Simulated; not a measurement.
**SnGeTe$_{2}$: single-point calculation**

System: SnGeTe$_{2}$ (R3m, 4 atoms in the cell).
Method: DFT PBE, scalar-relativistic, plane waves, PAW, no spin polarisation.

The structure was made by a generator, so it may or may not be a known phase. Figures and captions count atoms from 1; the log counts them from 0 in places.

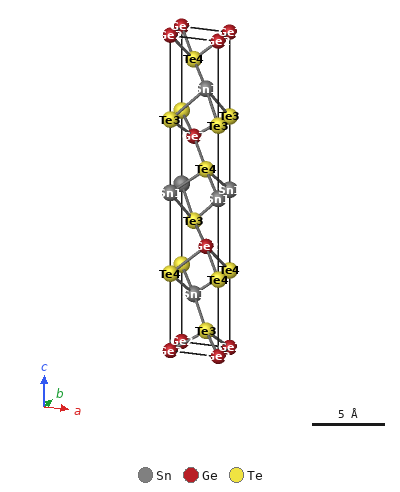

The structure (ball-and-stick view of the cell 3 times as large as that of the calculation, set on its symmetry axes, seen slightly off an axis; atoms are numbered from 1 in the order of the input). Near neighbours in the crystal (not all of them lie inside the picture): Sn has 6 Te at 3.05 to 3.37 Å; Ge has 6 Te at 2.91 to 3.21 Å; Te has 3 Ge at 2.91 to 3.21 Å and 3 Sn at 3.05 to 3.37 Å.

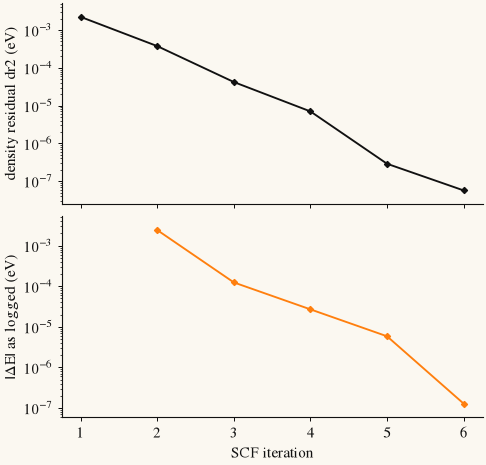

Convergence of the self-consistent field: density residual dr2 and size of the energy change against the SCF iteration. The residual falls at every step.

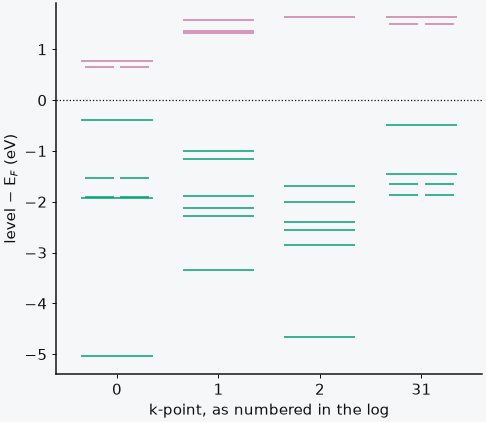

Kohn–Sham levels near the Fermi level (dotted) at the few k-points that the log prints; levels within 0.02 eV of each other stand side by side. Among these points the highest filled and lowest empty levels are 1.05 eV apart; the gap on the full mesh, 0.55 eV, has an edge at a point that isn't printed.

These pictures come from the run below.

Input file
```yaml
crystal:
  lattice:
    - [2.1852269, 1.2616413, 7.3853527]
    - [-2.1852269, 1.2616413, 7.3853527]
    - [0.0, -2.5232826, 7.3853527]
  atoms:
    - { symbol: Sn, position: [0.500586, 0.500586, 0.500586] }
    - { symbol: Ge, position: [0.000663, 0.000663, 0.000663] }
    - { symbol: Te, position: [0.733061, 0.733061, 0.733061] }
    - { symbol: Te, position: [0.244691, 0.244691, 0.244691] }
basis:
  ecutwfc: 420
kpoints:
  mp_grid: { grid: [6, 6, 6] }
hamiltonian:
  xc: pbe
scf:
  occupations: { method: gaussian, width: 0.1 }
  lower_state_search: "off"
output:
  forces: true
  stress: true
  eigenvalues: true
```

Command:
```bash
dft run input.yaml --threads 1 --pin off --max-ram 3072MiB --backend cpu --events-out ev --progress --plain --runs-dir out
```

Output
```
basis.fft_grid_basis auto: the FFT boxes are laid along the combinations [[1, 0, -1], [0, 1, -1], [0, 0, 1]] of the cell's own vectors, 4.370, 4.370 and 7.805 Å long. The dense box has 30×30×54 points. Along the cell's own vectors, as sized, it would have 54×54×54, 3.24 times as many. Of the 6 symmetry operations that the crystal satisfies within crystal.symmetry.tolerance (time reversal apart; of a slab, those that keep its plane) the dense box along the cell's own vectors carries 6, and the one as laid loses 4 of those. basis.fft_grid_basis: typed keeps the cell's own vectors: state it where this run's energies or levels are differenced outside the engine with another run's, or held beside a run that keeps those vectors.
Engine: dft, x86_64-unknown-linux-gnu
Pseudopotentials: kind: paw
Pseudopotential: Sn, paw, valence charge 14, recommended cutoff 420 eV (normal), Sn.paw
Pseudopotential: Ge, paw, valence charge 14, recommended cutoff 420 eV (normal), Ge.paw
Pseudopotential: Te, paw, valence charge 16, recommended cutoff 420 eV (normal), Te.paw
Functional definition: PBE
  parameter kappa = 0.804
  parameter beta = 0.06672455060314922
  exchange = pbe_x(kappa = kappa, mu = beta*pi^2/3)
  correlation = pbe_c(beta = beta)
Crystal: 4 atoms, lattice volume = 122.167 Å³
Basis set: ecut = 420 eV, 2395 PW (Γ), FFT grids on a1−a3, a2−a3, a3, exchange–correlation on 60×60×108 points (8 copies of the dense FFT grid, shifted against one another)
Bands: 36, of which v1, the nominal top of the filled ones, is band 30 counted from 1 (29 counted from 0)
Symmetry: 6 space group operations
Space group: R3m (ITA 160), of the structure as read, at distance tolerance 5.0e-5 Å
k-points: 32 of 216 (time reversal used)
Non-local potential: Sn, projectors of the file, l = 0: 2, l = 1: 2, l = 2: 2, l = 3: 2
Non-local potential: Ge, projectors of the file, l = 0: 2, l = 1: 2, l = 2: 3, l = 3: 1
Non-local potential: Te, projectors of the file, l = 0: 2, l = 1: 2, l = 2: 2, l = 3: 2
PAW form: soft (Blöchl's): semilocal exchange-correlation on the pseudo side does not see the compensation charge
PAW one-centre angular grid: Sn, 590 points (default); XC on 64 Gauss nodes
PAW one-centre angular grid: Ge, 590 points (default); XC on 64 Gauss nodes
PAW one-centre angular grid: Te, 590 points (default); XC on 64 Gauss nodes
Initial density: superposition of atomic densities (neutral atoms: chi_scale 0, normalization atom), corrected by the library's trained network
Initial wavefunctions: pseudopotential atomic-orbital guess
Functional: x = pbe(κ = 0.804, μ = 0.2195149727645171), c = pbe(β = 0.06672455060314922)
SCF iter   1: F=—  HF=-24279.846106 eV  |F-HF|=—  |Δ(HF+E_count)|=         —  Δρ=1.09e-3  dr2=2.23e-3  ethr=1.77e-3  ⟨swp⟩=7.1  Hψ=4813  notcnv=0
preconditioner: auto → Resta (q_TF=auto, 2.423 Å⁻¹)  ε∞=4.5  [insulator: Δε(μ)=0.546 eV  Ē_g=7.995 eV  σ=0.100 eV  W_gap=1.00  n_scr=28 (ndim 8)  ℏωp=15.0 eV  f_vac=0.010  D(μ)=0.00/eV (n_scr^D=0)  ε∞_Penn≈4.5]
SCF iter   2: F=—  HF=-24279.843687 eV  |F-HF|=—  |Δ(HF+E_count)|=   2.42e-3  Δρ=5.75e-4  dr2=3.76e-4  ethr=3.72e-6  ⟨swp⟩=2.1  Hψ=2379  notcnv=0  defer=1
SCF iter   3: F=—  HF=-24279.843811 eV  |F-HF|=—  |Δ(HF+E_count)|=   1.24e-4  Δρ=2.12e-4  dr2=4.21e-5  ethr=6.26e-7  ⟨swp⟩=2.0  Hψ=1581  notcnv=0  defer=1
SCF iter   4: F=—  HF=-24279.843838 eV  |F-HF|=—  |Δ(HF+E_count)|=   2.69e-5  Δρ=7.97e-5  dr2=7.02e-6  ethr=7.01e-8  ⟨swp⟩=2.0  Hψ=1374  notcnv=0  defer=1
SCF iter   5: F=—  HF=-24279.843844 eV  |F-HF|=—  |Δ(HF+E_count)|=   5.84e-6  Δρ=1.40e-5  dr2=2.89e-7  ethr=1.17e-8  ⟨swp⟩=2.1  Hψ=2062  notcnv=0  defer=1
SCF iter   6: F=-24279.843844 eV  HF=-24279.843844 eV  |F-HF|=2.40e-8  |Δ(HF+E_count)|=   1.28e-7  Δρ=6.32e-6  dr2=5.69e-8  ethr=1.67e-10  ⟨swp⟩=9.5  Hψ=5331  notcnv=0
SCF 1 converged in 6 iterations: F = -24279.843844 eV  dr2 = 5.69e-8
  greatest PAW one-centre occupation: 0.998 electrons in one spin orbital (limit 2), on the Ge atom at site 1 (counted from 0), in its partial waves of l = 2
SCF converged after 6 iterations
Free energy (F): -24279.843844 eV
Harris-Foulkes:  -24279.843844 eV  (|F-HF|=2.40e-8)
Internal energy: -24279.843843 eV  (E = F + TS)
E sigma→0 (E₀):  -24279.843843 eV
Entropy (-TS):   -0.000001 eV (-0.000 meV/atom)
Fermi energy:    8.853543 eV
--- Per-component energies (eV) ---
  E_band       = -782.086707
  E_kinetic    = 653.979520
  E_local      = -5881.270024  (includes V_loc(G=0)·N_el)
  E_nonlocal   = -239.843188
  E_hartree    = 3233.123567
  E_xc         = -706.278379
  E_vxc        = -367.712700  (∫ρ·V_xc dr)
  E_paw        = -15472.556166  (= ΣΔE_a)
  E_vpaw       = -1413.496767  (= ΣTr[D̂ρ^β])
  E_aug_tail   = -0.000077  (compensation charges beyond the density's cutoff)
  E_ewald      = -5866.999095
  E_smearing   = -0.000001  (= −TS)
  E_closure    = 0.000000  (closes the sum)
  Σ components = -24279.843844   (vs F -24279.843844, Δ=0.00e0)
--- Forces (eV/Å), atoms counted from 1 ---
  atom   1  Sn     0.00000000     0.00000000     0.04029614
  atom   2  Ge     0.00000000     0.00000000     0.05364527
  atom   3  Te     0.00000000    -0.00000000    -0.05401050
  atom   4  Te     0.00000000     0.00000000    -0.03993038
  max |Σ_I F_I| component: 5.23e-7 eV/Å
--- Stress (GPa, compression-positive) ---
       -0.011777       0.000000       0.000000
        0.000000      -0.011777      -0.000000
        0.000000      -0.000000      -0.043844
  P = ⅓ Tr σ = -0.0225 GPa (-0.225 kbar)
--- Band table (eV; the first three rows and the last of 32) ---
  k-point 0: bands = ["-28.1241", "-28.1241", "-28.1105", "-28.1105", "-28.1048", "-28.0576", "-28.0576", "-28.0556", "-28.0534", "-28.0534", "-16.1778", "-16.1778", "-16.1714", "-16.1714", "-16.1697", "-12.8922", "-12.8922", "-12.8756", "-12.8756", "-12.8736", "-3.8660", "-2.6128", "0.5000", "3.8211", "6.9215", "6.9528", "6.9528", "7.3279", "7.3279", "8.4559", "9.5035", "9.5035", "9.6319", "11.7611", "12.0773", "12.0773"]
  k-point 1: bands = ["-28.1241", "-28.1238", "-28.1106", "-28.1105", "-28.1047", "-28.0577", "-28.0576", "-28.0554", "-28.0534", "-28.0532", "-16.1782", "-16.1774", "-16.1716", "-16.1714", "-16.1695", "-12.8936", "-12.8898", "-12.8772", "-12.8757", "-12.8720", "-3.6406", "-2.4898", "0.6826", "3.0243", "5.5041", "6.5661", "6.7390", "6.9591", "7.6947", "7.8521", "10.1857", "10.2229", "10.4331", "11.7233", "11.9798", "12.0795"]
  k-point 2: bands = ["-28.1241", "-28.1232", "-28.1108", "-28.1105", "-28.1043", "-28.0579", "-28.0575", "-28.0551", "-28.0534", "-28.0527", "-16.1790", "-16.1766", "-16.1721", "-16.1714", "-16.1689", "-12.8970", "-12.8856", "-12.8798", "-12.8753", "-12.8688", "-3.0307", "-2.2434", "0.7913", "1.9511", "4.1955", "6.0083", "6.3044", "6.4552", "6.8501", "7.1737", "10.4860", "11.2220", "11.2553", "11.5827", "11.7749", "13.2072"]
  k-point 31: bands = ["-28.1241", "-28.1241", "-28.1105", "-28.1105", "-28.1048", "-28.0576", "-28.0576", "-28.0556", "-28.0534", "-28.0534", "-16.1779", "-16.1779", "-16.1714", "-16.1714", "-16.1698", "-12.8922", "-12.8922", "-12.8756", "-12.8756", "-12.8736", "-3.5516", "-3.1771", "1.8212", "2.3079", "6.9794", "6.9794", "7.2032", "7.2032", "7.4036", "8.3714", "10.3621", "10.3621", "10.5001", "10.7878", "10.8203", "10.8203"]
```

Results in brief

- outcome: converged
- space group (tolerance 0.01 Å): R3m (160)
- electrons treated: 60
- free energy: −24279.8438 eV
- Fermi energy: 8.854 eV
- gap on the k-point mesh: 0.55 eV
- pressure: −0.02 GPa
- largest force (length of the vector): 0.054 eV/Å
- hardware: 1 thread of Intel Xeon (Granite Rapids), 32 GiB of memory available, shared host
- wall time: 7.8 s
- peak memory: 0.45 GiB
